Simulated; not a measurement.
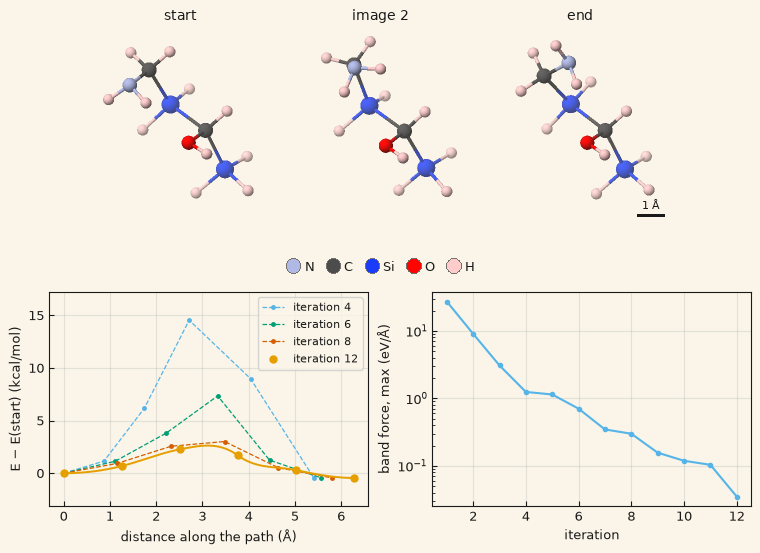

A search for the minimum-energy path of C2H11NOSi2 by the nudged elastic band. Images are numbered from 0 (start) to 5 (end). The plot follows the band through its iterations. The picture is a ball-and-stick view, seen from a free direction.

The calculation used RKS PBE0-D4/6-31G* in the program. Set-up: 4 movable images; no climbing image; force threshold 0.05 eV/Å; iteration limit 57; starting path through a guess of the saddle point.

> Judge this run.

The run is converged, with reservations. The band converged in 12 iterations. The largest component of the band force went from 27 to 0.035 eV/Å. No image climbed, so unless symmetry puts the highest image on the saddle point, the true maximum along this path can be higher. The first iteration put the highest image at 304.15 kcal/mol. Forward barrier 2.27 kcal/mol, backward barrier 2.71 kcal/mol, with image 2 at the top; the reaction energy is −0.45 kcal/mol.

The run took 3.4 min on 2 threads of Intel(R) Xeon(R) Platinum 8375C CPU @ 2.90GHz (Ice Lake), with other jobs on the host, peak memory 0.36 GiB.
